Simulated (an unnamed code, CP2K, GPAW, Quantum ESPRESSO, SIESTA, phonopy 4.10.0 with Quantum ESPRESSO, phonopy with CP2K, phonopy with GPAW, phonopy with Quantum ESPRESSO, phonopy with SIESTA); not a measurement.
## YGaTe3 (Pm-3m): frozen phonons in the unit cell

Aim: the zone-centre modes of YGaTe3 (Pm-3m) from the forces on displaced atoms, in more than one program.

Calculated with Quantum ESPRESSO 7.5; DFT LDA, scalar-relativistic, plane waves, JTH PAW pseudopotentials (first level).

The structure was built from a prototype and need not be the compound's stable phase.

### 1. The starting structure

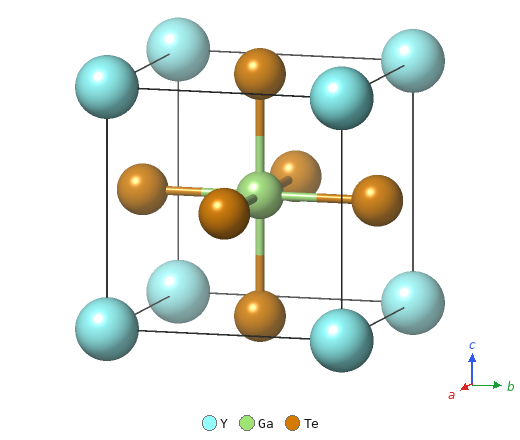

The starting structure, seen slightly off an axis (yttrium light teal, gallium green, tellurium orange). Some periodic images of atoms are drawn too.

### 2. A probe with smearing

A cheap run with smearing and empty bands tells whether the crystal has a gap, which sets the smearing width and the k meshes later on.

This step: DFT LDA, scalar-relativistic, plane waves, PAW; PAW set soft_1 (unnamed code).

File input.yaml:

```yaml
crystal:
  lattice:
    - [5.4902, 0.0, 0.0]
    - [0.0, 5.4902, 0.0]
    - [0.0, 0.0, 5.4902]
  atoms:
    - { symbol: "Y", position: [0.0, 0.0, 0.0] }
    - { symbol: Ga, position: [0.5, 0.5, 0.5] }
    - { symbol: Te, position: [0.5, 0.5, 0.0] }
    - { symbol: Te, position: [0.5, 0.0, 0.5] }
    - { symbol: Te, position: [0.0, 0.5, 0.5] }
kpoints:
  mp_grid: { grid: [4, 4, 4] }
hamiltonian:
  xc: lda
  pseudopotentials: { kind: paw, paw: { folder: soft_1 }, xc_functional: pbe }
scf:
  occupations: { method: gaussian, width: 0.1 }
output:
  forces: true
  stress: true
  eigenvalues: true
```

Run with:

```
$ dft run input.yaml --threads 4 --pin off --max-ram 9216MiB --backend cpu --events-out ev --progress --plain --runs-dir out
```

Numbers of over 12 decimals in the logs are rounded to 6 here.

The log of the run:

```text
Engine: dft, aarch64-unknown-linux-gnu
Pseudopotentials: kind: paw
Pseudopotential: Y, paw, valence charge 11, recommended cutoff 420 eV (normal), soft_1/Y.paw
Pseudopotential: Ga, paw, valence charge 13, recommended cutoff 420 eV (normal), soft_1/Ga.paw
Pseudopotential: Te, paw, valence charge 16, recommended cutoff 420 eV (normal), soft_1/Te.paw
Functional definition: SPW92
  exchange = slater_x
  correlation = pw_c
Crystal: 5 atoms, lattice volume = 165.487 Å³
Basis set: ecut = 420 eV, 3239 PW (Γ)
Bands: 44, of which v1, the nominal top of the filled ones, is band 36 counted from 1 (35 counted from 0)
Symmetry: 48 space group operations
Space group: Pm-3m (ITA 221), of the structure as read, at distance tolerance 5.5e-5 Å
k-points: 10 of 64
Non-local potential: Y, projectors of the file, l = 0: 3, l = 1: 2, l = 2: 2, l = 3: 1
Non-local potential: Ga, projectors of the file, l = 0: 2, l = 1: 2, l = 2: 3, l = 3: 1
[...]
--- Forces (eV/Å), atoms counted from 1 ---
  atom   1  Y     -0.00000000     0.00000000    -0.00000000
  atom   2  Ga     0.00000000     0.00000000     0.00000000
  atom   3  Te     0.00000000     0.00000000     0.00000000
  atom   4  Te    -0.00000000    -0.00000000     0.00000000
  atom   5  Te     0.00000000    -0.00000000     0.00000000
  max |Σ_I F_I| component: 2.88e-29 eV/Å
--- Stress (GPa, compression-positive) ---
       -6.288685       0.000000      -0.000000
        0.000000      -6.288685       0.000000
       -0.000000       0.000000      -6.288685
  P = ⅓ Tr σ = -6.2887 GPa (-62.887 kbar)
--- Band table (eV; the first three rows and the last of 10) ---
  k-point 0: bands = [... 32 lower, 6.8431, 6.8431, 7.2079, 7.2079, 7.2079, 8.3077, 8.3077, 8.3290, ... 4 higher]
  k-point 1: bands = [... 32 lower, 6.3525, 6.3525, 6.7371, 6.9574, 6.9574, 8.5633, 8.5697, 9.1890, ... 4 higher]
  k-point 2: bands = [... 32 lower, 5.9279, 5.9279, 6.7683, 6.7683, 8.6140, 8.7186, 8.9625, 9.8036, ... 4 higher]
  k-point 9: bands = [... 32 lower, 7.6000, 7.6371, 8.3160, 8.3160, 8.3160, 8.8287, 8.8287, 8.8287, ... 4 higher]
[key lines of the parts left out:]
SCF converged after 9 iterations
Free energy (F): -27934.948910 eV
Fermi energy:    7.526227 eV
```

It took 1.5 s on 4 threads of Arm Neoverse V2, shared host; peak memory 0.49 GiB.

Worked out from the results:

```yaml
pressure: -6.289 GPa
volume_per_atom: 33.10 Å³
gap_on_the_k_mesh: 0 eV
```

No gap opens on this mesh, so smearing is kept; the start stands at -6.3 GPa.

### 3. The level's own cell, Quantum ESPRESSO LDA

A level has its own equilibrium cell, which is sought here; levels that aren't relaxed below take the first one's cell. Plane waves with JTH PAW potentials: the basis doesn't move with the atoms and converges with the cutoff.

This step: DFT LDA, scalar-relativistic, plane waves, JTH PAW pseudopotentials (Quantum ESPRESSO 7.5).

File relax.py:

```python
import os
import numpy as np
from ase.io import read, write
from ase.calculators.espresso import Espresso, EspressoProfile
from ase.constraints import FixSymmetry
from ase.optimize import BFGS
from ase.filters import FrechetCellFilter

def calculator(label):
    return Espresso(profile=EspressoProfile(command='mpirun -n 4 pw.x -nk 4', pseudo_dir=os.path.abspath('pseudo')), directory=label,
                    pseudopotentials={'Y': 'Y.upf', 'Ga': 'Ga.upf', 'Te': 'Te.upf'}, kpts=(8, 8, 8),
                    input_data=dict(ecutwfc=68.0, ecutrho=340.0, occupations='smearing', smearing='fd', degauss=0.00735, conv_thr=1e-10,
                                    mixing_beta=0.7, electron_maxstep=200, tprnfor=True, tstress=True, disk_io='none'))

atoms = read('POSCAR')
atoms.set_constraint(FixSymmetry(atoms, symprec=1e-3))
atoms.calc = calculator('relax')
opt = BFGS(FrechetCellFilter(atoms), trajectory='relax.traj')
if not opt.run(fmax=0.002, steps=80):
    raise RuntimeError('relaxation not converged')
print('cell', atoms.cell.cellpar().round(4), 'volume per atom', round(atoms.get_volume() / len(atoms), 4))
```

File POSCAR:

```
Y  Ga Te
 1.0000000000000000
     5.4901999999999997    0.0000000000000000    0.0000000000000000
     0.0000000000000000    5.4901999999999997    0.0000000000000000
     0.0000000000000000    0.0000000000000000    5.4901999999999997
 Y   Ga  Te 
   1   1   3
Direct
  0.0000000000000000  0.0000000000000000  0.0000000000000000
  0.4999999999999999  0.4999999999999999  0.4999999999999999
  0.4999999999999999  0.4999999999999999  0.0000000000000000
  0.4999999999999999  0.0000000000000000  0.4999999999999999
  0.0000000000000000  0.4999999999999999  0.4999999999999999
```

Run with:

```
$ python relax.py
```

The log of the run:

```text
[clock times left out]
Step          Energy          fmax
BFGS:    0   -21784.230348        1.256632
BFGS:    1   -21784.295850        1.179767
BFGS:    2   -21784.707963        0.140784
BFGS:    3   -21784.712438        0.027808
BFGS:    4   -21784.712644        0.000579
cell [ 5.2323  5.2323  5.2323 90.     90.     90.    ] volume per atom 28.6487
```

Hardware: 4 MPI ranks.

Step by step:

```
step  energy less that of the first step (eV)  volume (Å³)
   1                                   0.0000       165.49
   2                                  -0.0655       163.71
   3                                  -0.4776       145.20
   4                                  -0.4821       142.86
   5                                  -0.4823       143.24
```

```csv
"conventional cell, symmetrised",before,after,change
a (Å),5.490,5.232,-4.7 %
b (Å),5.490,5.232,-4.7 %
c (Å),5.490,5.232,-4.7 %
volume (Å³/atom),33.10,28.65,-13.4 %
```

The relaxed structure:

```
Y Ga Te
1.0
     5.23229    0.00000    0.00000
     0.00000    5.23229    0.00000
     0.00000    0.00000    5.23229
Y Ga Te
1 1 3
Direct
  0.00000 0.00000 0.00000
  0.50000 0.50000 0.50000
  0.50000 0.50000 0.00000
  0.50000 0.00000 0.50000
  0.00000 0.50000 0.50000
```

Numbers from this step:

| Property | Result |
| --- | --- |
| volume per atom | 28.65 Å³ |

The cutoff is raised for this step, since the stress converges more slowly than the forces and a low one would shrink the cell.

### 4. Forces on displaced atoms, Quantum ESPRESSO LDA (own cell)

At the zone centre all cells move alike, so single atoms of the unit cell are moved, by 0.02 Å along the few directions that symmetry leaves unlike.

File forces.py:

```python
import os
import numpy as np
from ase.io import read, write
from ase.calculators.espresso import Espresso, EspressoProfile
from glob import glob

def calculator(label):
    return Espresso(profile=EspressoProfile(command='mpirun -n 4 pw.x -nk 4', pseudo_dir=os.path.abspath('pseudo')), directory=label,
                    pseudopotentials={'Y': 'Y.upf', 'Ga': 'Ga.upf', 'Te': 'Te.upf'}, kpts=(8, 8, 8),
                    input_data=dict(ecutwfc=50.0, ecutrho=250.0, occupations='smearing', smearing='fd', degauss=0.00735, conv_thr=1e-10,
                                    mixing_beta=0.7, electron_maxstep=200, tprnfor=True, tstress=False, disk_io='none'))

forces = []
for name in sorted(glob('POSCAR-*')):
    atoms = read(name, format='vasp')
    atoms.calc = calculator(name.replace('POSCAR', 'disp'))
    forces.append(atoms.get_forces())
    print(name, 'energy', round(atoms.get_potential_energy(), 6), 'eV  largest force', round(float(abs(forces[-1]).max()), 5), 'eV/A', flush=True)
np.save('forces.npy', np.array(forces))
```

File POSCAR:

```
Y  Ga Te
 1.0000000000000000
     5.2322858000000005    0.0000000000000000    0.0000000000000000
     0.0000000000000000    5.2322858000000005    0.0000000000000000
     0.0000000000000000    0.0000000000000000    5.2322858000000005
 Y   Ga  Te 
   1   1   3
Direct
  0.0000000000000000  0.0000000000000000  0.0000000000000000
  0.5000000000000000  0.5000000000000000  0.5000000000000000
  0.5000000000000000  0.5000000000000000  0.0000000000000000
  0.5000000000000000  0.0000000000000000  0.5000000000000000
  0.0000000000000000  0.5000000000000000  0.5000000000000000
```

File displace.py:

```python
import phonopy
from phonopy.interface.calculator import read_crystal_structure, write_supercells_with_displacements

cell, info = read_crystal_structure('POSCAR', interface_mode='vasp')
ph = phonopy.Phonopy(cell, supercell_matrix=[1, 1, 1], primitive_matrix='P')
ph.generate_displacements(distance=0.02)
write_supercells_with_displacements('vasp', ph.supercell, ph.supercells_with_displacements)
ph.save('phonopy_disp.yaml')
print(len(ph.supercells_with_displacements), 'displaced supercells of', len(ph.supercell), 'atoms')
```

Run with:

```
$ python displace.py
$ python forces.py
```

The log of the run:

```text
POSCAR-001 energy -21784.708483 eV  largest force 0.05362 eV/A
POSCAR-002 energy -21784.706771 eV  largest force 0.16266 eV/A
POSCAR-003 energy -21784.706947 eV  largest force 0.17225 eV/A
```

The largest force components lie between 0.054 and 0.17 eV/Å. The forces are taken at 50 Ry, well under the cutoff of the relaxation, so they carry a larger basis error.

### 5. From forces to phonons, Quantum ESPRESSO LDA (own cell)

Forces over shifts give the constants, symmetry fills in the rest, and the drift of the forces is removed so that the acoustic modes vanish at Γ.

File phonons.py:

```python
import numpy as np
import phonopy

ph = phonopy.load('phonopy_disp.yaml', produce_fc=False, is_nac=False)
f = np.load('forces.npy')
ph.forces = f - f.mean(axis=1, keepdims=True)
ph.produce_force_constants()
ph.symmetrize_force_constants()
ph.run_qpoints([[0, 0, 0]])
print('THz', np.round(ph.qpoints.frequencies[0], 3))
ph.set_irreps([0, 0, 0], degeneracy_tolerance=0.05)
ph.show_irreps()
```

Run with:

```
$ python phonons.py
```

The log of the run:

```text
THz [-3.275 -3.275 -3.275 -2.565 -2.565 -2.565  0.     0.     0.     1.192
  1.192  1.192  6.645  6.645  6.645]

-------------------------------
  Irreducible representations
-------------------------------
q-point: [0. 0. 0.]
Point group: m-3m
Point group at q-point: m-3m

Original rotation matrices:

     1         2         3         4         5         6
 --------  --------  --------  --------  --------  --------
  1  0  0  -1  0  0   0 -1  0   0  1  0  -1  0  0   1  0  0
  0  1  0   0 -1  0   1  0  0  -1  0  0   0 -1  0   0  1  0
  0  0  1   0  0 -1   0  0  1   0  0 -1   0  0  1   0  0 -1

     7         8         9        10        11        12
 --------  --------  --------  --------  --------  --------
  0  1  0   0 -1  0   1  0  0  -1  0  0   0 -1  0   0  1  0
 -1  0  0   1  0  0   0 -1  0   0  1  0  -1  0  0   1  0  0
  0  0  1   0  0 -1   0  0 -1   0  0  1   0  0 -1   0  0  1

    13        14        15        16        17        18
 --------  --------  --------  --------  --------  --------
 -1  0  0   1  0  0   0  1  0   0 -1  0   0  0  1   0  0 -1
  0  1  0   0 -1  0   1  0  0  -1  0  0   1  0  0  -1  0  0
  0  0 -1   0  0  1   0  0 -1   0  0  1   0  1  0   0 -1  0

    19        20        21        22        23        24
 --------  --------  --------  --------  --------  --------
  0  0  1   0  0 -1   0  0  1   0  0 -1   0  0  1   0  0 -1
  0 -1  0   0  1  0  -1  0  0   1  0  0   0  1  0   0 -1  0
  1  0  0  -1  0  0   0 -1  0   0  1  0  -1  0  0   1  0  0

    25        26        27        28        29        30
 --------  --------  --------  --------  --------  --------
  0  0 -1   0  0  1   0  0 -1   0  0  1   0  0 -1   0  0  1
  1  0  0  -1  0  0   0 -1  0   0  1  0  -1  0  0   1  0  0
  0 -1  0   0  1  0  -1  0  0   1  0  0   0  1  0   0 -1  0

    31        32        33        34        35        36
 --------  --------  --------  --------  --------  --------
  0  0 -1   0  0  1   0  1  0   0 -1  0   1  0  0  -1  0  0
[...]
37        38        39        40        41        42
 --------  --------  --------  --------  --------  --------
[...]
43        44        45        46        47        48
 --------  --------  --------  --------  --------  --------
[...]
Transformation matrix:

 1.000  0.000  0.000
 0.000  1.000  0.000
 0.000  0.000  1.000

Rotation matrices after transformation matrix:

     E         i        C4        S4       C4^2       sgh
 --------  --------  --------  --------  --------  --------
[...]
C4        S4       C4^2       sgh       C2        sgd
 --------  --------  --------  --------  --------  --------
[...]
C4^2       sgh       C2        sgd       C3        S6
 --------  --------  --------  --------  --------  --------
[...]
C2        sgd       C3        S6        C4        S4
 --------  --------  --------  --------  --------  --------
[...]
C3        S6        C2        sgd       C3        S6
 --------  --------  --------  --------  --------  --------
[...]
C4        S4        C3        S6        C4        S4
 --------  --------  --------  --------  --------  --------
[...]
0  1  0   0 -1  0   0  0  1   0  0 -1   0  0  1   0  0 -1
  1  0  0  -1  0  0   1  0  0  -1  0  0   0 -1  0   0  1  0

    C3        S6        C2        sgd       C3        S6
 --------  --------  --------  --------  --------  --------
  0 -1  0   0  1  0  -1  0  0   1  0  0   0 -1  0   0  1  0
  0  0  1   0  0 -1   0  0  1   0  0 -1   0  0 -1   0  0  1
 -1  0  0   1  0  0   0  1  0   0 -1  0   1  0  0  -1  0  0

    C2        sgd       C3        S6        C4        S4
 --------  --------  --------  --------  --------  --------
 -1  0  0   1  0  0   0  1  0   0 -1  0   1  0  0  -1  0  0
  0  0 -1   0  0  1   0  0 -1   0  0  1   0  0 -1   0  0  1
  0 -1  0   0  1  0  -1  0  0   1  0  0   0  1  0   0 -1  0

Character table:

  1 (  -3.275): T1u
    ( 3,   0.0) ( 3, 180.0) ( 1,   0.0) ( 1, 180.0) ( 1, 180.0) ( 1,   0.0)
    ( 1,   0.0) ( 1, 180.0) ( 1, 180.0) ( 1,   0.0) ( 1, 180.0) ( 1,   0.0)
    ( 1, 180.0) ( 1,   0.0) ( 1, 180.0) ( 1,   0.0) ( 0,   0.0) ( 0,   0.0)
    ( 1, 180.0) ( 1,   0.0) ( 0,   0.0) ( 0,   0.0) ( 1,   0.0) ( 1, 180.0)
    ( 0,   0.0) ( 0,   0.0) ( 1, 180.0) ( 1,   0.0) ( 0,   0.0) ( 0,   0.0)
    ( 1,   0.0) ( 1, 180.0) ( 0,   0.0) ( 0,   0.0) ( 1,   0.0) ( 1, 180.0)
    ( 0,   0.0) ( 0,   0.0) ( 1, 180.0) ( 1,   0.0) ( 0,   0.0) ( 0,   0.0)
    ( 1, 180.0) ( 1,   0.0) ( 0,   0.0) ( 0,   0.0) ( 1,   0.0) ( 1, 180.0)

  4 (  -2.565): T2u
    ( 3,   0.0) ( 3, 180.0) ( 1, 180.0) ( 1,   0.0) ( 1, 180.0) ( 1,   0.0)
    ( 1, 180.0) ( 1,   0.0) ( 1, 180.0) ( 1,   0.0) ( 1,   0.0) ( 1, 180.0)
    ( 1, 180.0) ( 1,   0.0) ( 1,   0.0) ( 1, 180.0) ( 0,   0.0) ( 0,   0.0)
    ( 1,   0.0) ( 1, 180.0) ( 0,   0.0) ( 0,   0.0) ( 1, 180.0) ( 1,   0.0)
    ( 0,   0.0) ( 0,   0.0) ( 1,   0.0) ( 1, 180.0) ( 0,   0.0) ( 0,   0.0)
    ( 1, 180.0) ( 1,   0.0) ( 0,   0.0) ( 0,   0.0) ( 1, 180.0) ( 1,   0.0)
    ( 0,   0.0) ( 0,   0.0) ( 1,   0.0) ( 1, 180.0) ( 0,   0.0) ( 0,   0.0)
    ( 1,   0.0) ( 1, 180.0) ( 0,   0.0) ( 0,   0.0) ( 1, 180.0) ( 1,   0.0)

  7 (  -0.000): T1u
[...]
10 (   1.192): T1u
[...]
13 (   6.645): T1u
    ( 3,   0.0) ( 3, 180.0) ( 1,   0.0) ( 1, 180.0) ( 1, 180.0) ( 1,   0.0)
    ( 1,   0.0) ( 1, 180.0) ( 1, 180.0) ( 1,   0.0) ( 1, 180.0) ( 1,   0.0)
    ( 1, 180.0) ( 1,   0.0) ( 1, 180.0) ( 1,   0.0) ( 0,   0.0) ( 0,   0.0)
    ( 1, 180.0) ( 1,   0.0) ( 0,   0.0) ( 0,   0.0) ( 1,   0.0) ( 1, 180.0)
    ( 0,   0.0) ( 0,   0.0) ( 1, 180.0) ( 1,   0.0) ( 0,   0.0) ( 0,   0.0)
    ( 1,   0.0) ( 1, 180.0) ( 0,   0.0) ( 0,   0.0) ( 1,   0.0) ( 1, 180.0)
    ( 0,   0.0) ( 0,   0.0) ( 1, 180.0) ( 1,   0.0) ( 0,   0.0) ( 0,   0.0)
    ( 1, 180.0) ( 1,   0.0) ( 0,   0.0) ( 0,   0.0) ( 1,   0.0) ( 1, 180.0)
```

Numbers from this step:

```
highest optical zone-centre mode (no LO-TO term) : 221.7 cm⁻¹
lowest optical zone-centre mode                  : -109.2 cm⁻¹
```

No LO-TO term; unit eigenvectors of the mass-weighted matrix. Modes at Γ, with each element's share of the kinetic energy (negative means imaginary):

```
mode  frequency (cm⁻¹)  symmetry  Y %  Ga %  Te %
   1            -109.2       T1u   71     1    29
   2            -109.2       T1u   71     1    29
   3            -109.2       T1u   71     1    29
   4             -85.6       T2u    0     0   100
   5             -85.6       T2u    0     0   100
   6             -85.6       T2u    0     0   100
   7               0.0       T1u   16    13    71
   8               0.0       T1u   16    13    71
   9               0.0       T1u   16    13    71
  10              39.8       T1u   13    41    46
  11              39.8       T1u   13    41    46
  12              39.8       T1u   13    41    46
  13             221.7       T1u    0    46    54
  14             221.7       T1u    0    46    54
  15             221.7       T1u    0    46    54
```

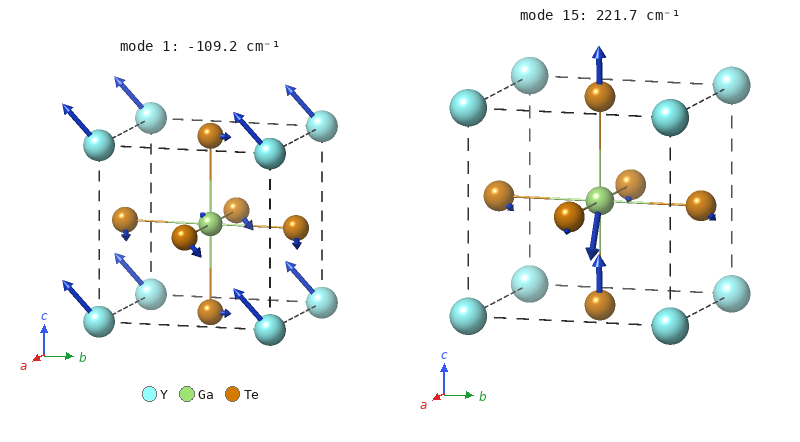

Displacement patterns of modes 1 and 15 at Γ; arrows are exaggerated. Some periodic images of atoms are drawn too.

The lowest optical mode at Γ is imaginary, 109i cm⁻¹.

### 6. Relaxing the cell, GPAW LDA

A level has its own equilibrium cell, which is sought here; levels that aren't relaxed below take the first one's cell. Plane waves don't move with the atoms and converge with the cutoff; the PAW setups add fixed atomic parts.

This step: DFT LDA, scalar-relativistic, plane waves, GPAW PAW setups (GPAW 26.7.0).

File relax.py:

```python
import os
import numpy as np
from ase.io import read, write
from gpaw import GPAW, PW, FermiDirac
from ase.constraints import FixSymmetry
from ase.optimize import BFGS
from ase.filters import FrechetCellFilter

def calculator(label):
    return GPAW(mode=PW(650), xc='LDA', kpts={'size': (8, 8, 8), 'gamma': True}, occupations=FermiDirac(0.1),
                convergence={'forces': 1e-4, 'density': 1e-7}, maxiter=200, txt=label + '.txt')

atoms = read('POSCAR')
atoms.set_constraint(FixSymmetry(atoms, symprec=1e-3))
atoms.calc = calculator('relax')
opt = BFGS(FrechetCellFilter(atoms), trajectory='relax.traj')
if not opt.run(fmax=0.002, steps=80):
    raise RuntimeError('relaxation not converged')
print('cell', atoms.cell.cellpar().round(4), 'volume per atom', round(atoms.get_volume() / len(atoms), 4))
```

POSCAR is that of step 4.

Run with:

```
$ mpirun -n 4 gpaw python relax.py
```

The log of the run:

```text
[clock times left out]
Step          Energy          fmax
BFGS:    0      -21.571514        0.024815
BFGS:    1      -21.571538        0.022564
BFGS:    2      -21.571635        0.000054
cell [ 5.2282  5.2282  5.2282 90.     90.     90.    ] volume per atom 28.5816
cell [ 5.2282  5.2282  5.2282 90.     90.     90.    ] volume per atom 28.5816
cell [ 5.2282  5.2282  5.2282 90.     90.     90.    ] volume per atom 28.5816
cell [ 5.2282  5.2282  5.2282 90.     90.     90.    ] volume per atom 28.5816
```

Little changed from the start: no atom moved by 0.005 Å and no cell edge by 0.1 %.

Worked out from the results:

```yaml
volume_per_atom: 28.58 Å³
```

Its volume is 0.2 % below that of the first level. The cutoff is raised for this step, since the stress converges more slowly than the forces and a low one would shrink the cell.

(Part 1 of 3 ends here.)

[Host names and launcher messages were left out of these logs when they were recorded.]

[Logs are printed without paths, hosts, clocks, repeated set-up lines and the standing remarks that a program may print on its own settings, such as how far it seeks lower states.]

[Hosts, paths, dates, database ids (printed as entryN), source tags and the programs' standing remarks are cut or masked in the printed files.]
